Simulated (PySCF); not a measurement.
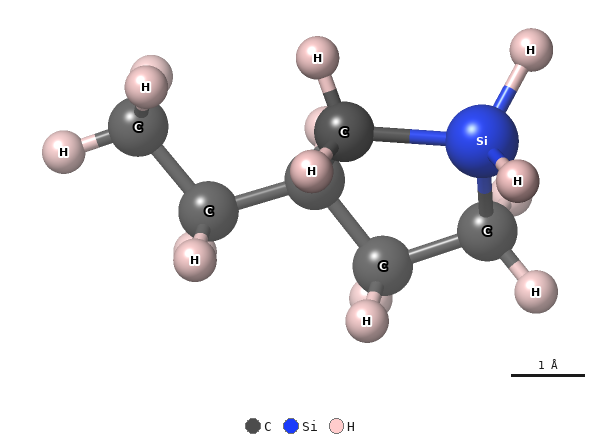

Figure 1. The input geometry (ball-and-stick view, seen at a tilt).

# Run report: C₆H₁₄Si, NMR shielding calculation

The run: NMR shielding calculation of C₆H₁₄Si. Method and program: GIAO LC-wPBE/pcSseg-1 NMR shielding, non-relativistic, gas phase (PySCF 2.14.0).

The geometry comes from this level: GFN2-xTB. It belongs to a series of runs on one base structure; here: LC-wPBE/pcSseg-1; aux def2-universal-jkfit. Figures and captions count atoms from 1; the log counts them from 0 in places.

The program's output
```
final grid: 154384 points
cycle   1  E = -526.2711421163  dE =  1.041e+00  |g| = 2.892e-01  |ddm| = 3.845e+00
cycle   2  E = -526.2951931747  dE = -2.405e-02  |g| = 1.398e-01  |ddm| = 4.018e-01
cycle   3  E = -526.2998250627  dE = -4.632e-03  |g| = 4.590e-02  |ddm| = 1.461e-01
cycle   4  E = -526.3004213744  dE = -5.963e-04  |g| = 7.306e-03  |ddm| = 6.271e-02
cycle   5  E = -526.3004345086  dE = -1.313e-05  |g| = 2.060e-03  |ddm| = 1.118e-02
cycle   6  E = -526.3004360102  dE = -1.502e-06  |g| = 5.348e-04  |ddm| = 5.029e-03
cycle   7  E = -526.3004361126  dE = -1.024e-07  |g| = 1.593e-04  |ddm| = 1.189e-03
cycle   8  E = -526.3004361245  dE = -1.192e-08  |g| = 3.546e-05  |ddm| = 5.011e-04
cycle   9  E = -526.3004361253  dE = -8.027e-10  |g| = 1.424e-05  |ddm| = 1.362e-04
converged SCF energy = -526.3004361253

GIAO shielding tensors (ppm)
atom      isotropic    diamagn.    paramagn.     s11        s22        s33       span
  0 C      176.073     245.741     -69.668    164.325    173.521    190.372     26.046
  1 C      157.957     246.312     -88.355    143.366    152.789    177.716     34.350
  2 C      147.179     250.029    -102.849    128.071    140.922    172.546     44.475
  3 C      153.766     248.925     -95.159    127.287    157.255    176.757     49.471
  4 C      182.678     252.280     -69.602    165.941    178.153    203.939     37.998
  5 Si     383.525     879.735    -496.211    325.360    387.697    437.517    112.157
  6 C      177.444     253.230     -75.786    160.954    169.561    201.818     40.863
  7 H       30.953      29.944       1.008     26.467     28.968     37.422     10.954
  8 H       30.609      27.732       2.877     25.634     27.437     38.757     13.123
  9 H       30.540      30.318       0.221     25.249     30.760     35.610     10.361
 10 H       30.134      31.990      -1.856     24.132     30.101     36.168     12.036
 11 H       30.879      32.445      -1.566     26.456     30.596     35.585      9.129
 12 H       30.688      35.428      -4.740     27.090     29.705     35.268      8.178
 13 H       29.906      32.513      -2.607     24.066     29.116     36.536     12.471
 14 H       30.843      33.310      -2.468     25.935     30.507     36.086     10.151
 15 H       30.898      29.308       1.590     25.684     27.544     39.465     13.781
 16 H       31.007      30.890       0.117     26.129     27.941     38.952     12.823
 17 H       27.601      28.766      -1.165     24.147     24.821     33.835      9.688
 18 H       27.594      28.794      -1.201     24.093     24.864     33.824      9.732
 19 H       31.729      33.050      -1.321     26.509     30.348     38.330     11.821
 20 H       30.694      32.624      -1.930     24.923     29.646     37.512     12.588
```

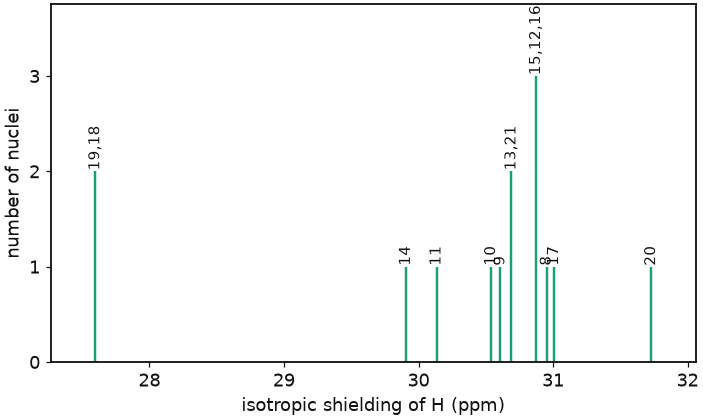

Figure 2. Isotropic shieldings of the hydrogen nuclei in this fixed geometry, labelled by atom number; shielding grows to the right, so chemical shift grows to the left. The least shielded is H19 (27.6 ppm), the most shielded H20 (31.7 ppm).

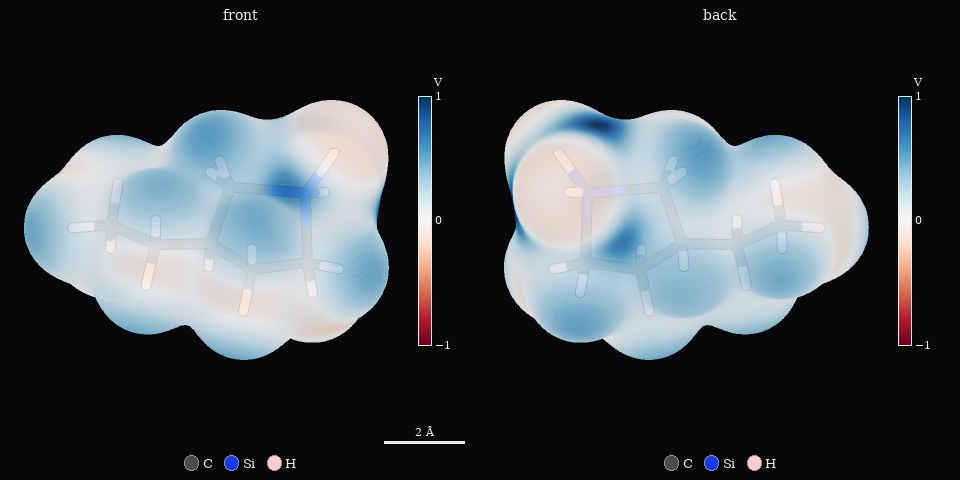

Figure 3. The electrostatic potential painted on the density surface at 0.002 e/bohr³, seen at a tilt and from behind; the colour scale runs from red (negative) to blue (positive). Its dipole moment is 0.41 D.

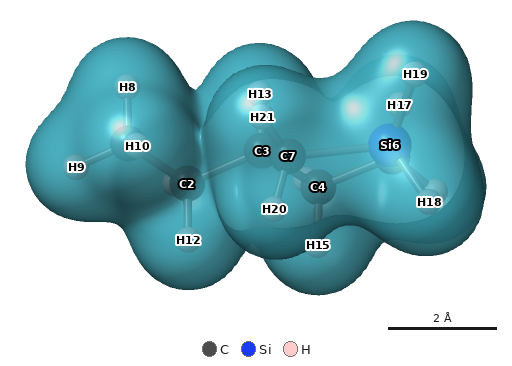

Figure 4. Isosurface of the electron density at 0.05 e/Å³ (cyan), seen from the side. At this value the surface is in one piece. On the grid the lowest density along these lines, outside the cores, is 1.6 e/Å³ (C–C, 1.52 Å), 0.78 e/Å³ (C–Si, 1.90 Å), 1.9 e/Å³ (C–H, 1.09 Å) and 0.81 e/Å³ (Si–H, 1.47 Å).

This output came from the following input.

The input
```
{"job": {"kind": "nmr", "xc": "LC-wPBE", "basis": "pcSseg-1", "pop": false, "scf": {"aux": "def2-universal-jkfit"}}, "charge": 0, "multiplicity": 1}
C      2.716365     0.329083     0.297729
C      1.621912    -0.631520    -0.151730
C      0.222361    -0.186242     0.275464
C     -0.828754    -1.248693    -0.058699
C     -2.212997    -0.689834     0.275486
Si    -2.121434     1.139230    -0.248517
C     -0.222198     1.120789    -0.394640
H      2.694435     0.449338     1.379086
H      3.695562    -0.051287     0.013984
H      2.585344     1.306561    -0.159774
H      1.820941    -1.619332     0.272759
H      1.650730    -0.730742    -1.240103
H      0.222631    -0.037685     1.361710
H     -0.631944    -2.176106     0.484464
H     -0.773806    -1.470427    -1.127410
H     -2.994553    -1.265924    -0.216517
H     -2.391075    -0.772058     1.348588
H     -2.789047     1.414848    -1.524265
H     -2.618853     2.048201     0.788879
H      0.084439     1.108042    -1.442138
H      0.261018     1.980703     0.065173
```

The first line tells a small driver script what to run in PySCF; the rest is the geometry in Å.

Command:
```bash
OMP_NUM_THREADS=1 python <driver script> task.json out
```

Summary

| quantity | value |
| --- | --- |
| outcome | converged |
| total energy | −526.300436 hartree |
| HOMO | −10.79 eV |
| LUMO | 3.20 eV |
| dipole moment | 0.41 D |
| isotropic shielding, C | 147.2 to 182.7 ppm |
| isotropic shielding, Si | 383.5 ppm |
| isotropic shielding, H | 27.6 to 31.7 ppm |
| hardware | 1 CPU thread, shared host |
| wall time | 70 s |
| peak memory | 0.91 GiB |

Settings chosen away from the usual ones: LC-wPBE/pcSseg-1; aux def2-universal-jkfit.

Hardware used: one thread of Arm Neoverse V1. The machine was shared with other jobs.
